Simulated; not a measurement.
# Formation energy of B_N in BN

B on an N site (B_N) in BN (F4̄3m), in a supercell of 128 atoms. The energies are r²SCAN results of an electronic-structure code. Zero on the horizontal axis is the valence edge.

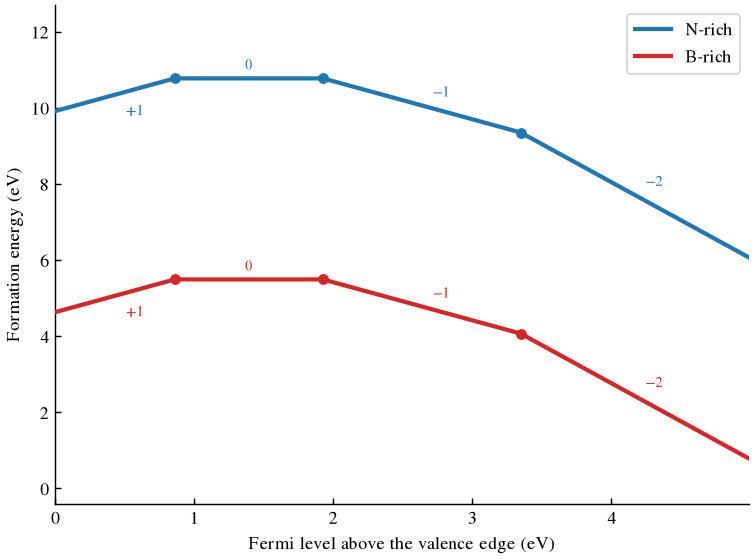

As the Fermi level rises through the gap, the lowest state goes +1 → 0 → −1 → −2. The transition levels are ε(+1/0) = 0.86 eV, ε(0/−1) = 1.93 eV and ε(−1/−2) = 3.35 eV, counted from the valence edge. Going from N-rich to B-rich conditions lowers all formation energies by 5.28 eV and leaves the transition levels where they are. Each limit is set by that element alone; where another compound of these elements is stable, the true range is narrower. Charge states from +2 to −2 were run. Charged states carry corrections for the periodic images and the potential's zero, of up to 1.34 eV. The gap is 4.99 eV in r²SCAN, as a rule still less than the measured one.

Values given without a source come from calculations.

Measured cost of this study's runs, whether or not they are used above:

| run | level | formula | atoms | charge | k-mesh | cutoff | hardware | runs | wall time |
| --- | --- | --- | --- | --- | --- | --- | --- | --- | --- |
| cell relaxation | r2SCAN | BN | 2 | 0 | 13×13×13 | 500 eV | 8 threads of Arm Neoverse V2, shared host | 1 | 1.7 s |
| SCF | r2SCAN | BN | 2 | 0 | 13×13×13 | 500 eV | 8 threads of Arm Neoverse V2, shared host | 1 | 0.52 s |
| SCF | r2SCAN | BN | 128 | 0 | 1×1×1 to 2×2×2 | 500 eV | 8 threads of Arm Neoverse V2, shared host | 2 | 11 to 51 s each |
| relaxation of atoms | r2SCAN | B65N63 | 128 | -2 | 1×1×1 | 500 eV | 8 threads of Arm Neoverse V2, shared host | 1 | 2.7 min |
| relaxation of atoms | r2SCAN, spin-polarised | B65N63 | 128 | -1 to +1 | 1×1×1 | 500 eV | 8 threads of Arm Neoverse V2, shared host | 2 | 6.1 to 10 min each |
| relaxation of atoms | r2SCAN | B65N63 | 128 | 0 to +2 | 1×1×1 | 500 eV | 8 threads of Arm Neoverse V2, overloaded host | 2 | 5.3 to 12 min each |
| relaxation of atoms | r2SCAN | BN | 2 in the unit cell | 0 | 1×1×1 | 500 eV | 8 threads of Arm Neoverse V2, shared host | 1 | 46 s |
| SCF and bands | r2SCAN | BN | 2 | 0 | 13×13×13 | 500 eV | 8 threads of Arm Neoverse V2, shared host | 2 | 1.8 s each |
| SCF, from a saved state | r2SCAN | B65N63 | 128 | -2 to +2 | 2×2×2 | 500 eV | 8 threads of Arm Neoverse V2, shared host | 7 | 79 s to 2.1 min each |
| SCF and fields at the nuclei, from a saved state | r2SCAN, spin-polarised | B65N63 | 128 | -1 to +1 | 2×2×2 | 500 eV | 8 threads of Arm Neoverse V2, shared host | 2 | 3.9 to 4 min each |
| place-levels (post-processing) | r2SCAN | B65N63 | 128 | 0 | – | – | 8 threads of Arm Neoverse V2, shared host | 1 | 1 s |

Each time is that of one step. Some steps read the files of earlier runs, which need not all be listed here.
